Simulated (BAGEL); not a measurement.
# C3H4F2 (SMILES FC1(F)CC1) at RI-MP2/cc-pVDZ (density fitting with qzvpp-jkfit)

Aim: the energy change on altering one bond length of C3H4F2 at RI-MP2/cc-pVDZ (density fitting with qzvpp-jkfit), from 2 runs. 

Program for the calculation: BAGEL 1.2.2.

1 further run of the same task is left out (set aside as unsound or not needed).

### 1 The molecule

The species is C3H4F2 (9 atoms), meant as a singlet with charge 0. As SMILES, `FC1(F)CC1`. The coordinates come from a PBE0-D4/def2-TZVP relaxation.

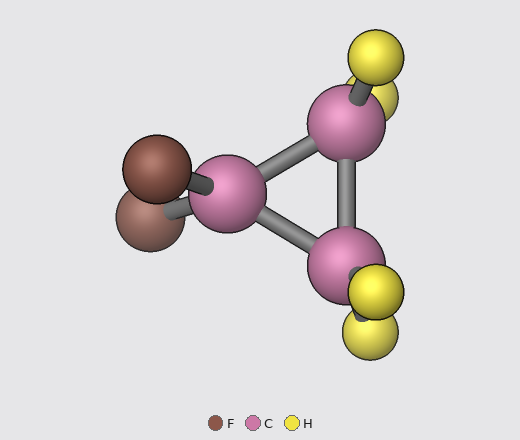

The structure, seen from a chosen angle (fluorine brown, carbon pink, hydrogen yellow).

### 2 A single-point energy at RI-MP2/cc-pVDZ (density fitting with qzvpp-jkfit)

Contents of input.json:

```json
{ "bagel": [

{
  "title": "molecule",
  "basis": "cc-pvdz.json",
  "df_basis": "qzvpp-jkfit",
  "angstrom": true,
  "geometry": [
    { "atom": "F", "xyz": [       1.653500,      -0.826400,       0.516900 ] },
    { "atom": "C", "xyz": [       0.571500,      -0.513600,      -0.214600 ] },
    { "atom": "F", "xyz": [       0.598200,      -1.204400,      -1.366000 ] },
    { "atom": "C", "xyz": [       0.068600,       0.866300,      -0.209800 ] },
    { "atom": "C", "xyz": [      -0.712600,      -0.275800,       0.457400 ] },
    { "atom": "H", "xyz": [       0.564000,       1.577900,       0.437800 ] },
    { "atom": "H", "xyz": [      -0.320000,       1.261000,      -1.139500 ] },
    { "atom": "H", "xyz": [      -1.609500,      -0.624100,      -0.038100 ] },
    { "atom": "H", "xyz": [      -0.725300,      -0.307300,       1.539100 ] }
  ]
},

{ "title": "hf" },

{ "title": "mp2", "ncore": 5 }

]}
```

The basis set cc-pVDZ is read from a file made from the Basis Set Exchange's data (not shown).

The run is started by

```sh
BAGEL_NUM_THREADS=1 BAGEL input.json > input.out
```

The log of the run:

```text
* using 1 threads per process

  ===============================================================
  ===============================================================

  *** Geometry ***

  { "atom" : "F", "xyz" : [      3.124662,     -1.561670,      0.976799 ] },
  { "atom" : "C", "xyz" : [      1.079978,     -0.970563,     -0.405535 ] },
  { "atom" : "F", "xyz" : [      1.130434,     -2.275986,     -2.581366 ] },
  { "atom" : "C", "xyz" : [      0.129635,      1.637070,     -0.396465 ] },
  { "atom" : "C", "xyz" : [     -1.346619,     -0.521186,      0.864361 ] },
  { "atom" : "H", "xyz" : [      1.065806,      2.981799,      0.827322 ] },
  { "atom" : "H", "xyz" : [     -0.604712,      2.382945,     -2.153343 ] },
  { "atom" : "H", "xyz" : [     -3.041514,     -1.179378,     -0.071999 ] },
  { "atom" : "H", "xyz" : [     -1.370618,     -0.580713,      2.908477 ] },

  Number of auxiliary basis functions:      451

  Since a DF basis is specified, we compute 2- and 3-index integrals:
    o Being stored without compression. Storage requirement is 0.029 GB

  Number of basis functions:       90
  Number of electrons      :       40

    * METHOD: MOLECULE                             0.22

  *** RHF ***

  === Nuclear Repulsion ===
   184.9612838012

      * DIIS with orbital gradients will be used.

  === RHF iteration (cc-pvdz.json) ===
      0       -314.57782324          0.01489743           0.06
      1       -314.73563972          0.00812156           0.06
      2       -314.78030858          0.00156609           0.06
      3       -314.78234074          0.00060478           0.06
      4       -314.78252480          0.00007534           0.06
      5       -314.78253181          0.00001876           0.06
      6       -314.78253238          0.00000778           0.06
      7       -314.78253244          0.00000158           0.06
      8       -314.78253245          0.00000044           0.06
      9       -314.78253245          0.00000018           0.06
     10       -314.78253245          0.00000003           0.06
     11       -314.78253245          0.00000001           0.06
     12       -314.78253245          0.00000000           0.06
    * SCF iteration converged.

    * Permanent dipole moment:
           (    0.662020,    -0.599255,    -0.250724) a.u.

    * METHOD: HF                                   0.89

  *** RHF ***

  === Nuclear Repulsion ===
   184.9612838012

      * DIIS with orbital gradients will be used.

  === RHF iteration (cc-pvdz.json) ===
      0       -314.78253245          0.00000000           0.06
    * SCF iteration converged.

    * Permanent dipole moment:
           (    0.662020,    -0.599255,    -0.250724) a.u.

  === DF-MP2 calculation ===

    * freezing 5 orbitals
    * 3-index integral transformation done
    * assembly done

      MP2 correlation energy:   -0.7745855533      0.06

      MP2 total energy:       -315.5571180003

    * METHOD: MP2                                  0.19

  ===============================================================
```

Run time: 1.4 s. Hardware: 1 thread of Arm Neoverse V1, shared host; peak memory 0.12 GiB.

### 3 The distorted shape, same level

Contents of input.json:

```json
{ "bagel" : [

{
  "title" : "molecule",
  "basis" : "cc-pvdz.json",
  "df_basis" : "qzvpp-jkfit",
  "angstrom" : true,
  "geometry" : [
    { "atom" : "F", "xyz" : [    1.649496,   -0.722804,    0.689571 ] },
    { "atom" : "C", "xyz" : [    0.567496,   -0.410004,   -0.041929 ] },
    { "atom" : "F", "xyz" : [    0.598200,   -1.204400,   -1.366000 ] },
    { "atom" : "C", "xyz" : [    0.064596,    0.969896,   -0.037129 ] },
    { "atom" : "C", "xyz" : [   -0.716604,   -0.172204,    0.630071 ] },
    { "atom" : "H", "xyz" : [    0.559996,    1.681496,    0.610471 ] },
    { "atom" : "H", "xyz" : [   -0.324004,    1.364596,   -0.966829 ] },
    { "atom" : "H", "xyz" : [   -1.613504,   -0.520504,    0.134571 ] },
    { "atom" : "H", "xyz" : [   -0.729304,   -0.203704,    1.711771 ] }
  ]
},
{
  "title" : "hf"
},
{
  "title" : "mp2",
  "ncore" : 5
}

]}
```

The basis set cc-pVDZ is read from a file made from the Basis Set Exchange's data (not shown).

The run is started by

```sh
BAGEL_NUM_THREADS=1 BAGEL input.json > input.out
```

The log of the run:

```text
* using 1 threads per process

  ===============================================================
  ===============================================================

  *** Geometry ***

  { "atom" : "F", "xyz" : [      3.117096,     -1.365902,      1.303100 ] },
  { "atom" : "C", "xyz" : [      1.072412,     -0.774795,     -0.079234 ] },
  { "atom" : "F", "xyz" : [      1.130434,     -2.275986,     -2.581366 ] },
  { "atom" : "C", "xyz" : [      0.122069,      1.832838,     -0.070164 ] },
  { "atom" : "C", "xyz" : [     -1.354185,     -0.325418,      1.190662 ] },
  { "atom" : "H", "xyz" : [      1.058239,      3.177567,      1.153623 ] },
  { "atom" : "H", "xyz" : [     -0.612279,      2.578713,     -1.827042 ] },
  { "atom" : "H", "xyz" : [     -3.049081,     -0.983610,      0.254302 ] },
  { "atom" : "H", "xyz" : [     -1.378185,     -0.384945,      3.234778 ] },

  Number of auxiliary basis functions:      451

  Since a DF basis is specified, we compute 2- and 3-index integrals:
    o Being stored without compression. Storage requirement is 0.029 GB

  Number of basis functions:       90
  Number of electrons      :       40

    * METHOD: MOLECULE                             0.22

  *** RHF ***

  === Nuclear Repulsion ===
   178.9292417188

      * DIIS with orbital gradients will be used.

  === RHF iteration (cc-pvdz.json) ===
      0       -314.52308626          0.01562926           0.06
      1       -314.68456386          0.00979688           0.05
      2       -314.75301337          0.00181010           0.05
      3       -314.75586679          0.00070847           0.05
      4       -314.75617539          0.00010719           0.05
      5       -314.75619210          0.00003968           0.06
      6       -314.75619414          0.00001956           0.05
      7       -314.75619467          0.00000421           0.05
      8       -314.75619470          0.00000174           0.05
      9       -314.75619470          0.00000049           0.05
     10       -314.75619470          0.00000018           0.05
     11       -314.75619470          0.00000007           0.05
     12       -314.75619470          0.00000002           0.05
     13       -314.75619470          0.00000001           0.05
     14       -314.75619470          0.00000000           0.05
    * SCF iteration converged.

    * Permanent dipole moment:
           (    0.739293,    -0.850385,    -0.590175) a.u.

    * METHOD: HF                                   0.96

  *** RHF ***

  === Nuclear Repulsion ===
   178.9292417188

      * DIIS with orbital gradients will be used.

  === RHF iteration (cc-pvdz.json) ===
      0       -314.75619470          0.00000000           0.05
    * SCF iteration converged.

    * Permanent dipole moment:
           (    0.739293,    -0.850385,    -0.590174) a.u.

  === DF-MP2 calculation ===

    * freezing 5 orbitals
    * 3-index integral transformation done
    * assembly done

      MP2 correlation energy:   -0.7828982824      0.05

      MP2 total energy:       -315.5390929827

    * METHOD: MP2                                  0.18

  ===============================================================
```

It took 1.5 s on 1 thread of Arm Neoverse V1, shared host; peak memory 0.12 GiB.

### 4 What came out

Level: RI-MP2/cc-pVDZ (density fitting with qzvpp-jkfit), 5 core orbitals frozen.

```
                                                         quantity          value
                                        first shape: total energy  -315.55712 Eh
         first shape: correlation energy (5 core orbitals frozen)     -774.6 mEh
                                    distorted shape: total energy  -315.53909 Eh
     distorted shape: correlation energy (5 core orbitals frozen)     -782.9 mEh
energy change with the C2–F3 bond stretched from 1.343 to 1.544 Å       0.490 eV
```

In words: With the C2–F3 bond stretched from 1.343 to 1.544 Å the energy rises by 0.49 eV (47.3 kJ/mol). The first shape isn't relaxed at this level, so the change isn't measured from a minimum.
